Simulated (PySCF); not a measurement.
## Electronic structure of C6H13ClOSi in real space

```xyz
22

C    -2.8485   -0.5955   -0.5915
C    -1.9638    0.5768   -0.1869
C    -0.5569    0.1198    0.2069
C     0.2775    1.2881    0.7502
Si    2.0361    0.6987    1.1490
C     2.4042   -0.4710   -0.3202
Cl    2.9283    0.5522   -1.6946
C     1.1555   -1.2464   -0.7239
O     0.0280   -0.4513   -0.9493
H    -2.3963   -1.1249   -1.4255
H    -3.8333   -0.2442   -0.8899
H    -2.9664   -1.2906    0.2374
H    -1.8721    1.2700   -1.0241
H    -2.4072    1.1088    0.6566
H    -0.6353   -0.6591    0.9865
H    -0.2192    1.7064    1.6247
H     0.3021    2.0670   -0.0131
H     2.0439   -0.1173    2.3726
H     3.0213    1.7735    1.1898
H     3.2177   -1.1741   -0.1432
H     0.9521   -1.9872    0.0695
H     1.3220   -1.7801   -1.6653
```

Geometry: GFN2-xTB.

All numbers below come from PySCF, PBE0/pcSseg-1, SCF density, gas phase, non-relativistic.

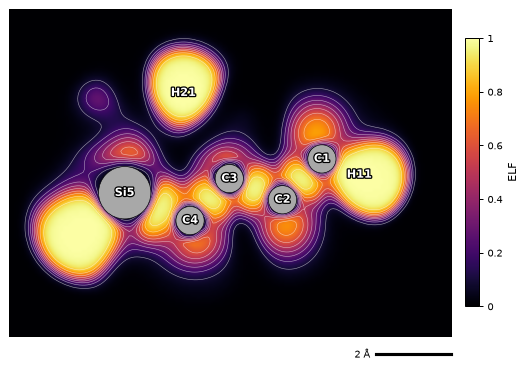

Figure 1. ELF on the plane of atoms C3, C4 and Si5. Grey discs cover the atomic cores.

Describe what can be read from this map.

Answer. The plane passes through C, Si and H nuclei. C–C (1.52 Å): the ELF peaks at about 0.95 between the atoms; a covalent bond. C–Si (1.90 Å): the ELF peaks at about 0.95 between the atoms, as expected for a shared electron pair. C–H (1.09 Å): the ELF climbs to about 1 towards the hydrogen, as it does in any bond to H: a covalent bond by its length.

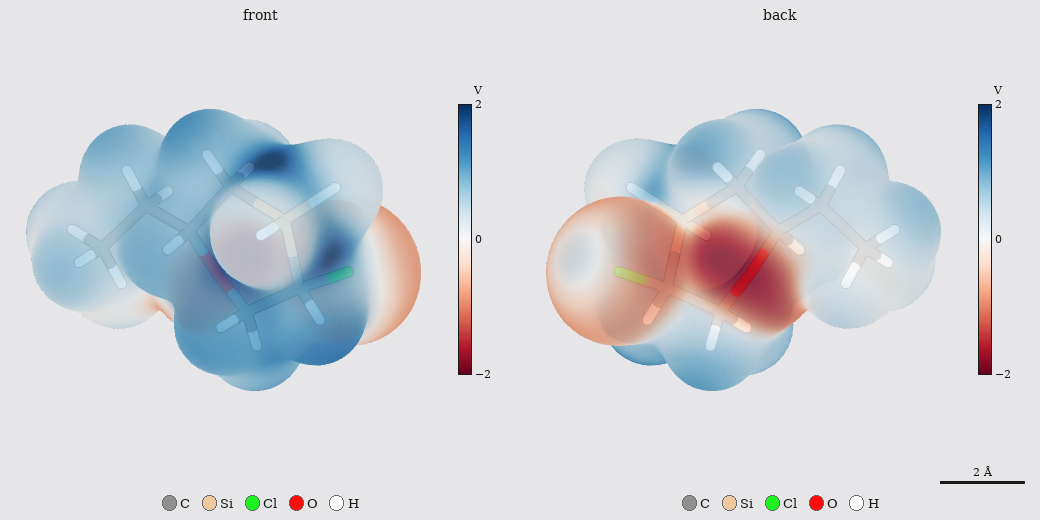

Figure 2. The molecular electrostatic potential painted on the density surface at 0.004 e/bohr³, seen from the front and from behind; the colour scale runs from red (negative) to blue (positive).

Describe the electrostatic potential map.

Answer. The most negative region (about −1.7 V, or −39 kcal/mol for a unit charge) lies over O9, the most positive (about +1.9 V, or +44 kcal/mol for a unit charge) over Si5. Cl7 shows a σ-hole: about +0.3 V, or +7 kcal/mol for a unit charge at the tip opposite its bond, against about −0.8 V, or −18 kcal/mol for a unit charge on its flanks. O9 is a likely acceptor of a hydrogen bond.

Run time: the PBE0/pcSseg-1 NMR shielding run behind this (22 atoms in its input) needed 61 s of wall time on one thread of Arm Neoverse V2, with a peak memory of 1.1 GiB. The host was shared with other jobs, which can slow a run.
